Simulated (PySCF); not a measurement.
## Atomic calculation for Cl²⁺

- system: Cl²⁺, configuration 1s2 2s2 2p6 3s2 3p3, multiplicity 4.
- method: unrestricted r2SCAN0, aug-cc-pVQZ-DK, spin-free X2C-1e, Gaussian nucleus (PySCF)

**Input**
```python
from pyscf import gto, scf, dft, mp, cc
import basis_set_exchange as bse
mol = gto.M(atom="Cl 0 0 0", charge=2, spin=3, symmetry="D2h",
            basis=gto.basis.parse(bse.get_basis("aug-cc-pVQZ-DK", elements=["Cl"], fmt="nwchem")),
            nucmod="G")
mf = dft.UKS(mol, xc="HYB_MGGA_XC_R2SCAN0").sfx2c1e()
mf.irrep_nelec = {'Ag': (3, 3), 'B1u': (2, 1), 'B2u': (2, 1), 'B3u': (2, 1)}
mf.kernel()
```

The script is an equivalent of what the driver set up; the driver started from orbitals of its own, so the log can be shorter than this script's would be, and it computed the properties (radii, ⟨L²⟩, response) afterwards. It held the occupations shell by shell, which the script's counts by irreducible representation don't always enforce.

Hardware: 1 CPU thread, shared host.

**The program's output (extracts)**
```
damping factor = 0
level_shift factor = 0
DIIS = <class 'pyscf.scf.diis.CDIIS'>
diis_start_cycle = 1
diis_space = 10
diis_damp = 0
SCF conv_tol = 1e-09
SCF conv_tol_grad = None
number electrons alpha = 9  beta = 6
XC functionals = HYB_MGGA_XC_R2SCAN0
    M. Bursch, H. Neugebauer, S. Ehlert, and S. Grimme.,  J. Chem. Phys. 156, 134105 (2022)
cycle= 1 E= -460.193766290147  delta_E= -0.00136  |g|= 0.0087  |ddm|= 0.205
cycle= 2 E= -460.193771541424  delta_E= -5.25e-06  |g|= 0.00155  |ddm|= 0.043
cycle= 3 E= -460.193771750622  delta_E= -2.09e-07  |g|= 0.000117  |ddm|= 0.00571
cycle= 4 E= -460.193771753566  delta_E= -2.94e-09  |g|= 1.24e-05  |ddm|= 0.000635
cycle= 5 E= -460.193771753629  delta_E= -6.29e-11  |g|= 9.61e-07  |ddm|= 4.48e-05
converged SCF energy = -460.193771753629  <S^2> = 3.7504532  2S+1 = 4.0002266
```

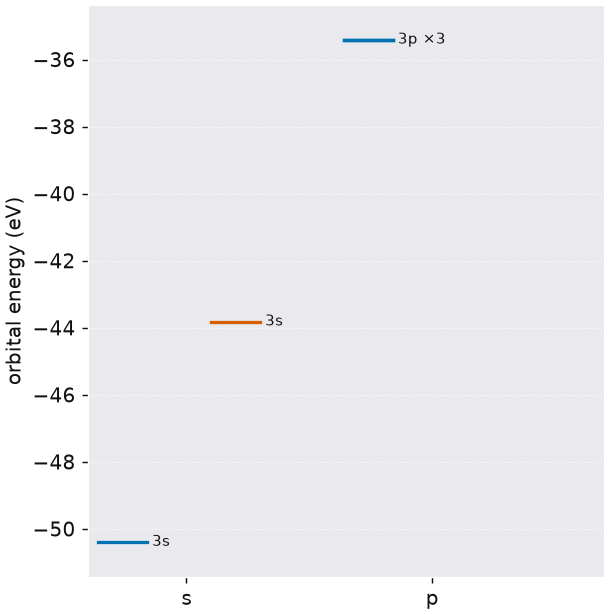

Orbital energies of the mean field, from the top down to −50.4 eV, by angular momentum, α spin at the left of each column and β at the right; ×n counts the orbitals under one label. The highest filled orbital is 3p α at −35.4 eV, the lowest empty one p β at −27.2 eV.

**Summary**

```
      quantity                    value
       outcome                converged
  total energy      −460.193772 hartree
          ⟨S²⟩                    3.750
SCF iterations                        5
      CPU time  1.2 s (integrals apart)
```
